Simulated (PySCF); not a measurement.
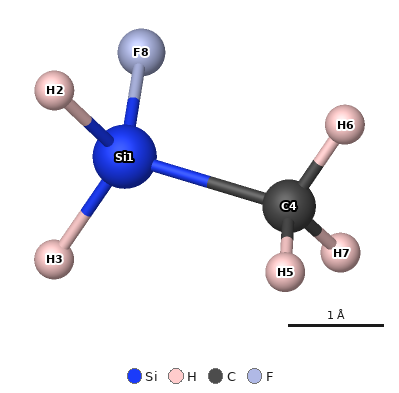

Fig. 1: The structure (ball-and-stick view, seen at a tilt; atoms are numbered from 1 in the order of the input).

# CH₅FSi: property calculation

The run: property calculation of CH₅FSi. Method and program: HF/cc-pVDZ, RHF (PySCF 2.14.0).

The geometry comes from this level: GFN2-xTB.

What the program printed:
```
converged SCF energy = -429.21366473058
Final energy -429.21366473058004
**** MO energy ****
MO #1   energy= -68.8214306235584  occ= 2
MO #2   energy= -26.266421594795   occ= 2
MO #3   energy= -11.2240360650113  occ= 2
MO #4   energy= -6.16666866582323  occ= 2
MO #5   energy= -4.27444300805857  occ= 2
MO #6   energy= -4.27222559246517  occ= 2
MO #7   energy= -4.27189079767388  occ= 2
MO #8   energy= -1.5666891193389   occ= 2
MO #9   energy= -0.959521186673792 occ= 2
MO #10  energy= -0.749423828917139 occ= 2
MO #11  energy= -0.64842203149302  occ= 2
MO #12  energy= -0.646686864521511 occ= 2
MO #13  energy= -0.611883977434645 occ= 2
MO #14  energy= -0.567469273847534 occ= 2
MO #15  energy= -0.559447315354468 occ= 2
MO #16  energy= -0.480996565094912 occ= 2
MO #17  energy= -0.460201702615693 occ= 2
MO #18  energy= 0.152910740918232  occ= 0
MO #19  energy= 0.174782938907258  occ= 0
MO #20  energy= 0.226777447750681  occ= 0
MO #21  energy= 0.24141026641719   occ= 0
MO #22  energy= 0.250786336424422  occ= 0
MO #23  energy= 0.253537006040067  occ= 0
MO #24  energy= 0.268384649291628  occ= 0
MO #25  energy= 0.410017493373229  occ= 0
MO #26  energy= 0.460539251918516  occ= 0
MO #27  energy= 0.490061964046485  occ= 0
MO #28  energy= 0.533662339258869  occ= 0
MO #29  energy= 0.544772579444539  occ= 0
MO #30  energy= 0.563053899251568  occ= 0
MO #31  energy= 0.613835973934851  occ= 0
MO #32  energy= 0.624139298480661  occ= 0
MO #33  energy= 0.735323197383195  occ= 0
MO #34  energy= 0.743923079325008  occ= 0
MO #35  energy= 0.756637746216413  occ= 0
MO #36  energy= 0.871235132743058  occ= 0
MO #37  energy= 0.874995935565516  occ= 0
MO #38  energy= 0.93698617322733   occ= 0
MO #39  energy= 1.01398124824162   occ= 0
MO #40  energy= 1.09791692479974   occ= 0
MO #41  energy= 1.11106392637633   occ= 0
MO #42  energy= 1.27213283939188   occ= 0
MO #43  energy= 1.30563181296246   occ= 0
MO #44  energy= 1.34032648626867   occ= 0
MO #45  energy= 1.5356008674249    occ= 0
MO #46  energy= 1.59482441995525   occ= 0
MO #47  energy= 1.61321193547105   occ= 0
MO #48  energy= 1.68137726609306   occ= 0
MO #49  energy= 1.70934534139231   occ= 0
MO #50  energy= 1.72677211970164   occ= 0
MO #51  energy= 1.75505228389652   occ= 0
MO #52  energy= 1.83551079663523   occ= 0
MO #53  energy= 1.87513538252477   occ= 0
MO #54  energy= 1.92046591457799   occ= 0
MO #55  energy= 1.92256663579494   occ= 0
MO #56  energy= 2.03113076433395   occ= 0
MO #57  energy= 2.06154680514499   occ= 0
MO #58  energy= 2.18991839389234   occ= 0
MO #59  energy= 2.25275267907094   occ= 0
MO #60  energy= 2.29255517457759   occ= 0
MO #61  energy= 2.41857006900784   occ= 0
MO #62  energy= 2.43600682883868   occ= 0
MO #63  energy= 2.60715409077379   occ= 0
MO #64  energy= 2.76374058328555   occ= 0
MO #65  energy= 2.8026430485932    occ= 0
MO #66  energy= 2.82544967108054   occ= 0
MO #67  energy= 4.01302842053882   occ= 0
MO #68  energy= 4.01641877839624   occ= 0
MO #69  energy= 4.0870963894559    occ= 0
MO #70  energy= 4.08760166929847   occ= 0
MO #71  energy= 4.30021537246279   occ= 0
 ** Mulliken atomic charges  **
charge of    0Si =      1.08977
charge of    1H =     -0.15823
charge of    2H =     -0.15800
charge of    3C =     -0.53323
charge of    4H =      0.10190
charge of    5H =      0.10570
charge of    6H =      0.10464
charge of    7F =     -0.55255
Dipole moment(X, Y, Z, Debye):  0.56965,  2.04951,  0.37553
Traceless quadrupole moment (Debye*A):

IAO charges [ 1.2562 -0.1917 -0.1915 -0.71    0.1405  0.145   0.1438 -0.5924]
```

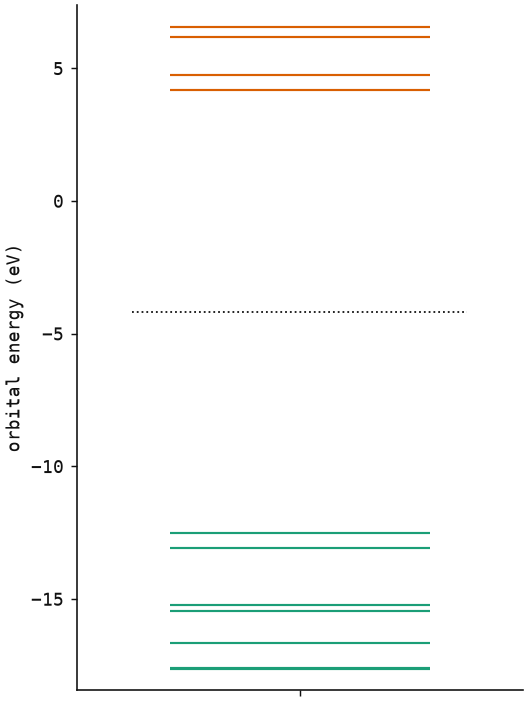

Fig. 2: Orbital energies near the frontier; the dotted line parts filled from empty levels, and levels within 0.02 eV of each other stand side by side. Highest filled −12.52 eV, lowest empty 4.16 eV, 16.68 eV apart.

This output came from the following input.

The input (run.py):
```python
import numpy
from pyscf import gto, scf, lo

system = gto.Mole()
system.atom = '''
Si       0.469780      -0.679870       0.338040
H        0.408100      -0.786060       1.788700
H        1.813870      -0.807760      -0.205760
C       -0.451290       0.830660      -0.326560
H       -0.021280       1.755050       0.045670
H       -1.498220       0.812740      -0.033830
H       -0.416480       0.866460      -1.413090
F       -0.304480      -1.991210      -0.193180
'''
system.verbose = 3
system.basis = 'cc-pvdz'
system.max_memory = 40
system.build()

mf = system.RHF()
mf.conv_tol = 1e-08
mf.direct_scf_tol = 1e-13
mf.max_cycle = 60
mf.kernel()

e_tot = mf.e_tot
print('Final energy', e_tot)
mf.analyze()
quad = mf.quad_moment()
occ = mf.mo_coeff[:, mf.mo_occ > 0]
iaos = lo.vec_lowdin(lo.iao.iao(system, occ), mf.get_ovlp())
c = iaos.T @ mf.get_ovlp() @ occ
pop_iao, q_iao = scf.hf.mulliken_pop(lo.iao.reference_mol(system), (c * mf.mo_occ[mf.mo_occ > 0]) @ c.T, numpy.eye(c.shape[0]), verbose=0)
print('IAO charges', numpy.round(q_iao, 4))
```

Launch command:
```bash
OMP_NUM_THREADS=1 python run.py
```

Summary:

| quantity | value |
| --- | --- |
| outcome | converged |
| total energy | −429.213665 hartree |
| basis functions | 71 |
| HOMO | −12.52 eV |
| LUMO | 4.16 eV |
| dipole moment | 2.16 D |
| hardware | 1 thread of Arm Neoverse V1, 24 GiB of memory available, shared host |
| wall time | 4.2 s |
| peak memory | 0.12 GiB |
